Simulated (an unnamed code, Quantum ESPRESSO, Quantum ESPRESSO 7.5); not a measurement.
**The work function of K(110), 5 layers, one monolayer of H on top sites, level by level**

Aim: the work function of each face of K(110), 5 layers, one monolayer of H on top sites, and how it moves with functional, pseudopotentials and boundary condition.

Method: plane-wave DFT, PBE, GBRV ultrasoft pseudopotentials (geometry and cross-check by the unnamed code with PAW datasets; geometry under PBE), in Quantum ESPRESSO 7.5.

## (1) Set-up

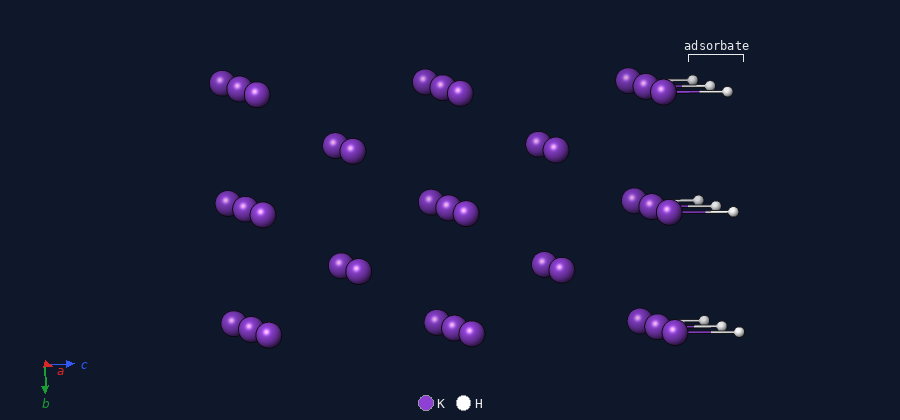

The cell as given, from the side, with the c axis across the page (potassium purple, hydrogen white). 2×2×1 cells are drawn. Some periodic images of atoms are drawn too.

The cell holds 6 atoms: 5 K and 1 H. Cell: a = 4.529 Å, b = 4.529 Å, c = 33.793 Å, α = 90.0°, β = 90.0°, γ = 70.5°. It derives from K. Vacuum lies along c.

## (2) Geometry from the unnamed code

The geometry comes first, from a plane-wave PAW code, so that the later runs on this slab share one structure.

Contents of input.yaml:

```yaml
crystal:
  lattice:
    - [3.6981684656, -2.615, 0.0]
    - [3.6981684656, 2.615, 0.0]
    - [0.0, 0.0, 33.7926738624]
  atoms:
    - { symbol: K, position: [0.0, 0.0, 0.2456153672] }
    - { symbol: K, position: [0.5, 0.5, 0.3550523559] }
    - { symbol: K, position: [0.0, 0.0, 0.4644893445] }
    - { symbol: K, position: [0.5, 0.5, 0.5739263331] }
    - { symbol: K, position: [0.0, 0.0, 0.6833633218] }
    - { symbol: H, position: [0.0, 0.0, 0.7526091] }
kpoints:
  mp_grid: { grid: [6, 6, 1] }
hamiltonian:
  xc: pbe
scf:
  occupations: { method: fermi_dirac, width: 0.1 }
  convergence: { dr2_threshold: 1.0e-08 }
efield:
  axis: 3
  dipole_correction: true
  ramp_position: 0.97
  ramp_width: 0.04
relax:
  f_tol: 0.01
  constraints: [{ sites: [0, 1, 2] }]
output:
  write_potential: true
  write_density: true
  volumetric_format: npy
```

The run is started by

```console
dft run input.yaml --threads 4 --pin off --max-ram 8192MiB --backend cpu --events-out ev --progress --plain --runs-dir out
```

Numbers of over 12 decimals in the logs are rounded to 6 here.

Output:

```text
Engine: dft, aarch64-unknown-linux-gnu
Pseudopotentials: kind: paw
Pseudopotential: K, paw, valence charge 9, recommended cutoff 420 eV (normal), K.paw
Pseudopotential: H, paw, valence charge 1, recommended cutoff 420 eV (normal), H.paw
Functional definition: PBE
  parameter kappa = 0.804
  parameter beta = 0.066725
  exchange = pbe_x(kappa = kappa, mu = beta*pi^2/3)
  correlation = pbe_c(beta = beta)
Crystal: 6 atoms, lattice volume = 653.598 Å³
Basis set: ecut = 420 eV, 12849 PW (Γ), exchange–correlation on 64×64×480 points (8 copies of the dense FFT grid, shifted against one another)
Bands: 29, of which v1, the nominal top of the filled ones, is band 23 counted from 1 (22 counted from 0)
Symmetry: 4 space group operations
Space group: Cmm2 (ITA 35), of the structure as read, at distance tolerance 8.7e-5 Å
k-points: 13 of 36
Non-local potential: K, projectors of the file, l = 0: 3, l = 1: 2, l = 2: 2
Non-local potential: H, projectors of the file, l = 0: 2, l = 1: 1
PAW form: soft (Blöchl's): semilocal exchange-correlation on the pseudo side does not see the compensation charge
PAW one-centre angular grid: K, 110 points (default); XC on 64 Gauss nodes
PAW one-centre angular grid: H, 110 points (default); XC on 64 Gauss nodes
Initial density: superposition of atomic densities (neutral atoms: chi_scale 0, normalization atom), corrected by the library's trained network
Initial wavefunctions: pseudopotential atomic-orbital guess
Functional: x = pbe(κ = 0.804, μ = 0.219515), c = pbe(β = 0.066725)
SCF iter   1: F=—  HF=-7703.060611 eV  |F-HF|=—  |Δ(HF+E_count)|=         —  Δρ=1.01e-2  dr2=7.62e0  ethr=1.77e-3  p=-0.520 e·Å  D=-1.44e-1 V/Å  ΔV_dip=4.87 eV  dr2_dipole=3.45e0  V_vac-E_F(+/−)=7.36/2.49 eV  ⟨swp⟩=11.5  Hψ=2147  notcnv=0
efield: sawtooth ramp at fractional position 0.9700 (set: `efield.ramp_position`, or a place that a band, a saddle search or an elastic batch's reference lends), width 0.0400; the density the first Hamiltonian is built on has a dipole p = -0.520 e·Å; the dipole correction subtracts the counter field D = -1.44e-1 V/Å, which shifts the + side's vacuum level by +4.87 eV against the − side's; the planar-averaged density in the ramp window peaks in size at 1.3e-5 e/Å³
preconditioner: auto → LDOS  [metal: Δε(μ)=0.084 eV  Ē_g=1.796 eV  σ=0.100 eV  W_gap=0.21  n_scr=72 (ndim 8)  ℏωp=3.6 eV  f_vac=0.398  D(μ)=6.50/eV (n_scr^D=14)  β→1.0]
SCF iter   2: F=—  HF=-7702.889921 eV  |F-HF|=—  |Δ(HF+E_count)|=   1.71e-1  Δρ=1.26e-3  dr2=3.88e-2  ethr=1.77e-3  p=-0.468 e·Å  D=-1.30e-1 V/Å  ΔV_dip=4.38 eV  dr2_dipole=2.76e-2  V_vac-E_F(+/−)=6.80/2.42 eV  ⟨swp⟩=1.8  Hψ=503  notcnv=0
SCF iter   3: F=—  HF=-7702.917695 eV  |F-HF|=—  |Δ(HF+E_count)|=   2.78e-2  Δρ=5.83e-4  dr2=7.48e-3  ethr=8.43e-5  p=-0.457 e·Å  D=-1.26e-1 V/Å  ΔV_dip=4.27 eV  dr2_dipole=2.64e-3  V_vac-E_F(+/−)=6.70/2.43 eV  ⟨swp⟩=2.1  Hψ=494  notcnv=0
SCF iter   4: F=—  HF=-7702.919260 eV  |F-HF|=—  |Δ(HF+E_count)|=   1.57e-3  Δρ=4.49e-4  dr2=2.93e-3  ethr=1.63e-5  p=-0.455 e·Å  D=-1.26e-1 V/Å  ΔV_dip=4.25 eV  dr2_dipole=1.14e-4  V_vac-E_F(+/−)=6.66/2.41 eV  ⟨swp⟩=2.4  Hψ=590  notcnv=0
SCF iter   5: F=—  HF=-7702.919249 eV  |F-HF|=—  |Δ(HF+E_count)|=   1.09e-5  Δρ=1.03e-4  dr2=1.21e-4  ethr=6.38e-6  p=-0.452 e·Å  D=-1.25e-1 V/Å  ΔV_dip=4.23 eV  dr2_dipole=5.03e-5  V_vac-E_F(+/−)=6.64/2.40 eV  ⟨swp⟩=2.3  Hψ=531  notcnv=0
SCF iter   6: F=—  HF=-7702.919293 eV  |F-HF|=—  |Δ(HF+E_count)|=   4.41e-5  Δρ=3.14e-5  dr2=3.35e-5  ethr=2.63e-7  p=-0.451 e·Å  D=-1.25e-1 V/Å  ΔV_dip=4.22 eV  dr2_dipole=1.86e-5  V_vac-E_F(+/−)=6.63/2.40 eV  ⟨swp⟩=2.0  Hψ=470  notcnv=0
SCF iter   7: F=—  HF=-7702.919310 eV  |F-HF|=—  |Δ(HF+E_count)|=   1.62e-5  Δρ=1.79e-5  dr2=5.04e-6  ethr=7.28e-8  p=-0.451 e·Å  D=-1.25e-1 V/Å  ΔV_dip=4.22 eV  dr2_dipole=2.65e-6  V_vac-E_F(+/−)=6.63/2.41 eV  ⟨swp⟩=2.0  Hψ=391  notcnv=0
SCF iter   8: F=—  HF=-7702.919353 eV  |F-HF|=—  |Δ(HF+E_count)|=   4.32e-5  Δρ=5.73e-6  dr2=3.91e-7  ethr=1.10e-8  p=-0.451 e·Å  D=-1.25e-1 V/Å  ΔV_dip=4.22 eV  dr2_dipole=6.86e-8  V_vac-E_F(+/−)=6.63/2.41 eV  ⟨swp⟩=2.1  Hψ=478  notcnv=0
SCF iter   9: F=—  HF=-7702.919354 eV  |F-HF|=—  |Δ(HF+E_count)|=   9.79e-7  Δρ=2.82e-6  dr2=1.11e-7  ethr=8.50e-10  p=-0.451 e·Å  D=-1.25e-1 V/Å  ΔV_dip=4.22 eV  dr2_dipole=3.49e-8  V_vac-E_F(+/−)=6.63/2.41 eV  ⟨swp⟩=3.0  Hψ=651  notcnv=0
SCF iter  10: F=—  HF=-7702.919354 eV  |F-HF|=—  |Δ(HF+E_count)|=   2.72e-8  Δρ=1.19e-6  dr2=2.25e-8  ethr=2.42e-10  p=-0.451 e·Å  D=-1.25e-1 V/Å  ΔV_dip=4.22 eV  dr2_dipole=7.29e-9  V_vac-E_F(+/−)=6.63/2.41 eV  ⟨swp⟩=2.8  Hψ=614  notcnv=0
SCF iter  11: F=-7702.919354 eV  HF=-7702.919354 eV  |F-HF|=6.40e-10  |Δ(HF+E_count)|=   6.19e-9  Δρ=3.02e-7  dr2=1.44e-9  ethr=2.17e-11  p=-0.451 e·Å  D=-1.25e-1 V/Å  ΔV_dip=4.22 eV  dr2_dipole=3.29e-11  V_vac-E_F(+/−)=6.63/2.41 eV  ⟨swp⟩=9.9  Hψ=2355  notcnv=0
SCF 1 converged in 11 iterations: F = -7702.919354 eV  dr2 = 1.44e-9
  greatest PAW one-centre occupation: 0.988 electrons in one spin orbital (limit 2), on the K atom at site 3 (counted from 0), in its partial waves of l = 0
relax step   1: F+E_penalty+E_count = -7702.91935389 eV  Δ(F+E_penalty+E_count) = +0.000e0 eV  max|allowed force component| = 2.805e-1 eV/Å  Δτ_max = 0.0000 Å  (11 SCF iters, accepted)
Initial density: handed on by an earlier stage of this run
Initial wavefunctions: those handed on with the density
iter 1 solved again at ethr=3.48e-4 eV; its pass at ethr=3.10e-3 eV (dr2=1.60e-1 eV) is discarded
SCF iter   1: F=—  HF=-7702.937401 eV  |F-HF|=—  |Δ(HF+E_count)|=         —  Δρ=1.98e-3  dr2=1.77e-1  ethr=3.48e-4  p=-0.451 e·Å  D=-1.25e-1 V/Å  ΔV_dip=4.22 eV  dr2_dipole=1.06e-1  V_vac-E_F(+/−)=6.65/2.43 eV  ⟨swp⟩=1.0  Hψ=1152  notcnv=0
efield: sawtooth ramp at fractional position 0.9700 (set: `efield.ramp_position`, or a place that a band, a saddle search or an elastic batch's reference lends), width 0.0400; the density the first Hamiltonian is built on has a dipole p = -0.451 e·Å; the dipole correction subtracts the counter field D = -1.25e-1 V/Å, which shifts the + side's vacuum level by +4.22 eV against the − side's; the planar-averaged density in the ramp window peaks in size at 2.5e-6 e/Å³
eigensolver tolerance schedule calibrated: the retry pair's looser diagonalisation under-reported the residual by θ = 0.10 (0.10/decade); ethr = c·dr2/N_el runs at the constant in force after the calibration composes with the one it found (an armed cap, an earlier calibration), c = 9.5e-2
[...]
SCF iter   9: F=-7702.935287 eV  HF=-7702.935287 eV  |F-HF|=2.59e-9  |Δ(HF+E_count)|=   7.49e-9  Δρ=6.15e-7  dr2=7.98e-9  ethr=2.17e-11  p=-0.449 e·Å  D=-1.24e-1 V/Å  ΔV_dip=4.20 eV  dr2_dipole=1.71e-9  V_vac-E_F(+/−)=6.61/2.41 eV  ⟨swp⟩=8.2  Hψ=2395  notcnv=0
SCF 3 converged in 9 iterations: F = -7702.935287 eV  dr2 = 7.98e-9
relax step   3: F+E_penalty+E_count = -7702.93528694 eV  Δ(F+E_penalty+E_count) = -2.144e-3 eV  max|allowed force component| = 2.103e-2 eV/Å  Δτ_max = 0.0656 Å  (9 SCF iters, accepted)
[...]
relax step   4: F+E_penalty+E_count = -7702.93658342 eV  Δ(F+E_penalty+E_count) = -1.296e-3 eV  max|allowed force component| = 2.375e-2 eV/Å  Δτ_max = 0.0985 Å  (10 SCF iters, accepted)
[...]
relax step   5: F+E_penalty+E_count = -7702.93776202 eV  Δ(F+E_penalty+E_count) = -1.179e-3 eV  max|allowed force component| = 1.753e-2 eV/Å  Δτ_max = 0.0711 Å  (10 SCF iters, accepted)
SCF iter   1: F=—  HF=-7702.939215 eV  |F-HF|=—  |Δ(HF+E_count)|=         —  Δρ=7.01e-4  dr2=3.80e-2  ethr=5.96e-4  p=-0.450 e·Å  D=-1.24e-1 V/Å  ΔV_dip=4.21 eV  dr2_dipole=3.14e-2  V_vac-E_F(+/−)=6.60/2.39 eV  ⟨swp⟩=3.0  Hψ=746  notcnv=0
efield: sawtooth ramp at fractional position 0.9700 (set: `efield.ramp_position`, or a place that a band, a saddle search or an elastic batch's reference lends), width 0.0400; the density the first Hamiltonian is built on has a dipole p = -0.450 e·Å; the dipole correction subtracts the counter field D = -1.24e-1 V/Å, which shifts the + side's vacuum level by +4.21 eV against the − side's; the planar-averaged density in the ramp window peaks in size at 2.5e-6 e/Å³
preconditioner: auto → LDOS  [metal: Δε(μ)=0.105 eV  Ē_g=1.842 eV  σ=0.100 eV  W_gap=0.26  n_scr=72 (ndim 8)  ℏωp=3.6 eV  f_vac=0.397  D(μ)=5.42/eV (n_scr^D=12)  β→1.0]
SCF iter   2: F=—  HF=-7702.937942 eV  |F-HF|=—  |Δ(HF+E_count)|=   1.27e-3  Δρ=5.05e-4  dr2=6.02e-3  ethr=8.27e-5  p=-0.447 e·Å  D=-1.24e-1 V/Å  ΔV_dip=4.18 eV  dr2_dipole=4.67e-3  V_vac-E_F(+/−)=6.60/2.41 eV  ⟨swp⟩=2.0  Hψ=499  notcnv=0
SCF iter   3: F=—  HF=-7702.937840 eV  |F-HF|=—  |Δ(HF+E_count)|=   1.02e-4  Δρ=2.38e-4  dr2=7.43e-4  ethr=1.31e-5  p=-0.449 e·Å  D=-1.24e-1 V/Å  ΔV_dip=4.20 eV  dr2_dipole=3.29e-4  V_vac-E_F(+/−)=6.60/2.41 eV  ⟨swp⟩=2.0  Hψ=416  notcnv=0
SCF iter   4: F=—  HF=-7702.937965 eV  |F-HF|=—  |Δ(HF+E_count)|=   1.25e-4  Δρ=2.14e-4  dr2=5.91e-4  ethr=1.62e-6  p=-0.449 e·Å  D=-1.24e-1 V/Å  ΔV_dip=4.20 eV  dr2_dipole=1.58e-4  V_vac-E_F(+/−)=6.61/2.40 eV  ⟨swp⟩=2.0  Hψ=454  notcnv=0
SCF iter   5: F=—  HF=-7702.937961 eV  |F-HF|=—  |Δ(HF+E_count)|=   4.03e-6  Δρ=2.79e-5  dr2=1.06e-5  ethr=1.29e-6  p=-0.450 e·Å  D=-1.25e-1 V/Å  ΔV_dip=4.21 eV  dr2_dipole=4.62e-6  V_vac-E_F(+/−)=6.61/2.40 eV  ⟨swp⟩=2.0  Hψ=453  notcnv=0
SCF iter   6: F=—  HF=-7702.937988 eV  |F-HF|=—  |Δ(HF+E_count)|=   2.71e-5  Δρ=1.22e-5  dr2=1.39e-6  ethr=2.31e-8  p=-0.450 e·Å  D=-1.25e-1 V/Å  ΔV_dip=4.21 eV  dr2_dipole=2.13e-7  V_vac-E_F(+/−)=6.61/2.40 eV  ⟨swp⟩=2.1  Hψ=652  notcnv=0
SCF iter   7: F=—  HF=-7702.938033 eV  |F-HF|=—  |Δ(HF+E_count)|=   4.52e-5  Δρ=3.86e-6  dr2=3.13e-7  ethr=3.03e-9  p=-0.450 e·Å  D=-1.25e-1 V/Å  ΔV_dip=4.21 eV  dr2_dipole=1.36e-7  V_vac-E_F(+/−)=6.61/2.40 eV  ⟨swp⟩=2.0  Hψ=629  notcnv=0
SCF iter   8: F=—  HF=-7702.938033 eV  |F-HF|=—  |Δ(HF+E_count)|=   3.60e-9  Δρ=2.54e-6  dr2=8.66e-8  ethr=6.81e-10  p=-0.450 e·Å  D=-1.25e-1 V/Å  ΔV_dip=4.21 eV  dr2_dipole=3.06e-8  V_vac-E_F(+/−)=6.61/2.40 eV  ⟨swp⟩=2.2  Hψ=578  notcnv=0
SCF iter   9: F=—  HF=-7702.938033 eV  |F-HF|=—  |Δ(HF+E_count)|=   9.78e-9  Δρ=8.27e-7  dr2=2.37e-8  ethr=1.88e-10  p=-0.450 e·Å  D=-1.25e-1 V/Å  ΔV_dip=4.21 eV  dr2_dipole=1.30e-8  V_vac-E_F(+/−)=6.61/2.40 eV  ⟨swp⟩=2.0  Hψ=432  notcnv=0
SCF iter  10: F=-7702.938033 eV  HF=-7702.938033 eV  |F-HF|=2.82e-11  |Δ(HF+E_count)|=   8.78e-9  Δρ=1.87e-7  dr2=1.21e-9  ethr=2.17e-11  p=-0.450 e·Å  D=-1.25e-1 V/Å  ΔV_dip=4.21 eV  dr2_dipole=4.38e-10  V_vac-E_F(+/−)=6.61/2.40 eV  ⟨swp⟩=9.5  Hψ=2087  notcnv=0
SCF 6 converged in 10 iterations: F = -7702.938033 eV  dr2 = 1.21e-9
relax step   6: F+E_penalty+E_count = -7702.93803288 eV  Δ(F+E_penalty+E_count) = -2.709e-4 eV  max|allowed force component| = 3.089e-3 eV/Å  Δτ_max = 0.0545 Å  (10 SCF iters, accepted)
NSCF: frozen V_eff on 13 k-points
the band table was solved once a step of the walk had ended and its energy, with any forces and stress, was formed, with the checks that follow a solve (2063 applications of the Hamiltonian). They found nothing against the state; the energy, forces and stress were not computed again (output.eigenvalues in the input reference)
WARN: The output density's exchange-correlation potential varies sharply where the density is thin. Do not read a vacuum level from v_tot or v_xc, or from such a field of the output density. On a cell that repeats whose density bears no net charge and no dipole along the vacuum's axis use v_es (v_loc + v_h of the components); under efield.dipole_correction with no amplitude use v_es + v_field, which holds any externa [...]
SCF converged after 10 iterations
Free energy (F): -7702.938033 eV
Harris-Foulkes:  -7702.938033 eV  (|F-HF|=2.82e-11)
Internal energy: -7702.763710 eV  (E = F + TS)
E sigma→0 (E₀):  -7702.850871 eV
Entropy (-TS):   -0.174323 eV (-29.054 meV/atom)
Fermi energy:    -1.062574 eV
Dipole field:    D = -0.124536 V/Å  (p = -0.449827 e·Å, saw-weighted, corrected)
Work function:   Φ+ = 6.6128 eV   Φ− = 2.4043 eV
Levels:          The Fermi level and band energies are counted from a zero that moves with the ramp; work functions are not
--- Per-component energies (eV) ---
  E_band       = -837.675113
  E_kinetic    = 1273.862631
  E_local      = -14428.596018  (includes V_loc(G=0)·N_el)
  E_nonlocal   = 66.222569
  E_hartree    = 6612.462912
  E_xc         = -677.068107
  E_vxc        = -825.824979  (∫ρ·V_xc dr)
  E_paw        = -3909.720754  (= ΣΔE_a)
  E_vpaw       = -145.099731  (= ΣTr[D̂ρ^β])
  E_aug_tail   = -0.001031  (compensation charges beyond the density's cutoff)
  E_efield     = 0.028010  (sawtooth field / dipole correction)
  E_vefield    = -3.167002  (∫n·V_field dr)
  E_ewald      = 3360.046078
  E_smearing   = -0.174323  (= −TS)
  E_closure    = -0.000000  (closes the sum)
  Σ components = -7702.938033   (vs F -7702.938033, Δ=0.00e0)
--- Forces (eV/Å), atoms counted from 1 ---
  atom   1  K     -0.00000000     0.00000000    -0.01016229
  atom   2  K     -0.00000000     0.00000000    -0.00439755
  atom   3  K      0.00000000     0.00000000     0.01387768
  atom   4  K      0.00000000     0.00000000     0.00006063
  atom   5  K     -0.00000000     0.00000000    -0.00246865
  atom   6  H      0.00000000     0.00000000     0.00308946
  max |Σ_I F_I| component: 7.25e-7 eV/Å
--- Band table (eV; the first three rows and the last of 13) ---
  k-point 0: bands = [... 19 lower, -15.7774, -3.1448, -2.8346, -2.3562, -1.8307, -1.3718, -0.7178, -0.0543, ... 2 higher]
  k-point 1: bands = [... 19 lower, -15.7759, -2.8844, -2.5819, -2.1211, -1.6458, -1.1951, -0.5444, 0.1415, ... 2 higher]
  k-point 2: bands = [... 19 lower, -15.7729, -2.1394, -1.8703, -1.5273, -1.1930, -0.6548, -0.0247, 0.3053, ... 2 higher]
  k-point 12: bands = [... 19 lower, -15.7671, -1.1369, -0.4898, -0.3034, -0.1564, -0.1352, 0.1361, 0.2827, ... 2 higher]
--- Relaxed structure (6 steps of the walk, 6 accepted, 0 SCFs on fresh bases) ---
  F+E_penalty+E_count = -7702.93803288 eV   max|allowed force component| = 3.089e-3 eV/Å
  atoms:
    - { symbol: K, position: [0.0, 0.0, 0.245615] }
    - { symbol: K, position: [0.5, 0.5, 0.3550523559] }
    - { symbol: K, position: [0.0, 0.0, 0.464489] }
    - { symbol: K, position: [0.5, 0.5, 0.576720] }
    - { symbol: K, position: [7.406081886729329e-18, 7.406081886729329e-18, 0.693097] }
    - { symbol: H, position: [5.155983943999838e-18, 5.155983943999838e-18, 0.759386] }
```

Run time: 28 s. Hardware: 4 threads of Arm Neoverse V2, shared host; peak memory 0.9 GiB; 1.7 min of CPU time.

Relaxation path:

| step | energy less that of the first step (eV) | largest force component (eV/Å) |
| --- | --- | --- |
| 1 | 0.0000 | 0.2805 |
| 2 | -0.0138 | 0.0626 |
| 3 | -0.0159 | 0.0210 |
| 4 | -0.0172 | 0.0237 |
| 5 | -0.0184 | 0.0175 |
| 6 | -0.0187 | 0.0031 |

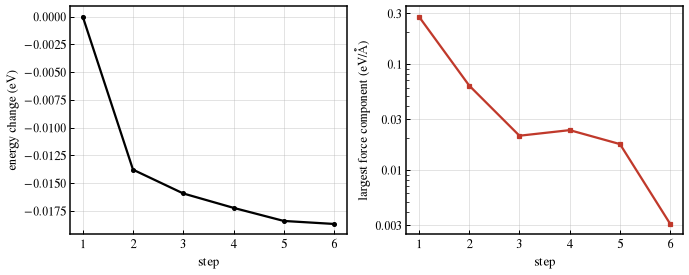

Energy and largest force along the relaxation.

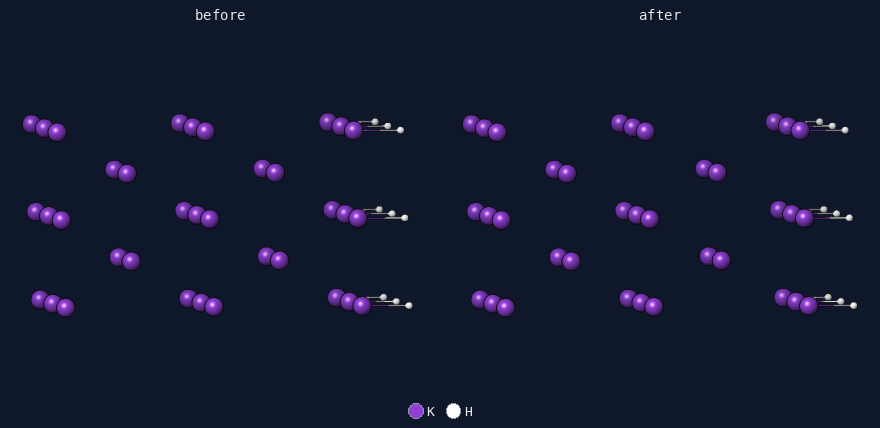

The structure before and after the relaxation, drawn at the same scale.

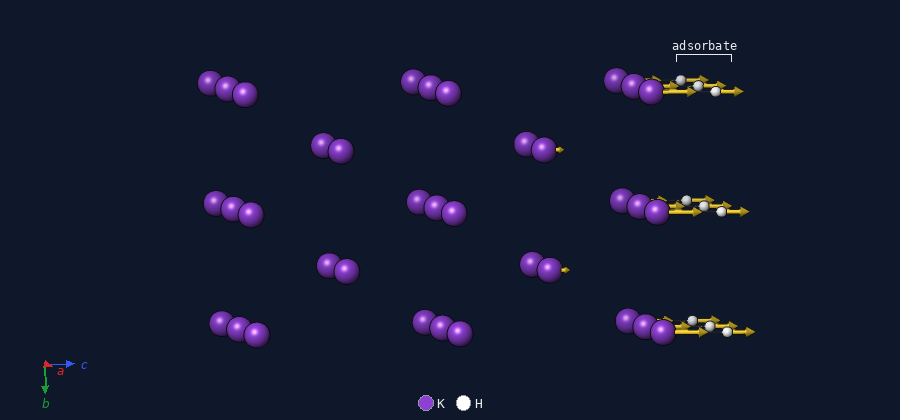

Displacements in the relaxation, exaggerated; the longest in the cell stands for 0.33 Å. 2×2×1 cells are drawn. Some periodic images of atoms are drawn too.

The atoms that moved most (Å):

| atom | dx | dy | dz | length |
| --- | --- | --- | --- | --- |
| K5 | 0.000 | 0.000 | 0.329 | 0.329 |
| H6 | 0.000 | 0.000 | 0.229 | 0.229 |
| K4 | 0.000 | 0.000 | 0.094 | 0.094 |

The relaxation lowers the energy by 3 meV an atom. Held were the atoms numbered 1, 2 and 3; the forces quoted are those on the free ones.

This step gave:

```
free energy                     : -7702.9380 eV
energy at zero smearing         : -7702.8509 eV
smearing term TS                : 0.1743 eV
Fermi energy                    : -1.063 eV
symmetry operations             : 4
work function of the upper face : 6.613 eV
work function of the lower face : 2.404 eV
dipole along the normal         : -0.4498 e·Å
```

(Part 1 of 6 ends here.)

[Logs are printed without paths, hosts, clocks, repeated set-up lines and the standing remarks that a program may print on its own settings, such as how far it seeks lower states.]

[Hosts, paths, dates, database ids (printed as entryN), source tags and the programs' standing remarks are cut or masked in the printed files.]

[Maps of the electrostatic potential energy from the unnamed code leave out the sawtooth potential of an applied field or a dipole correction, so their vacuum need not be flat; planar profiles and work functions include it.]
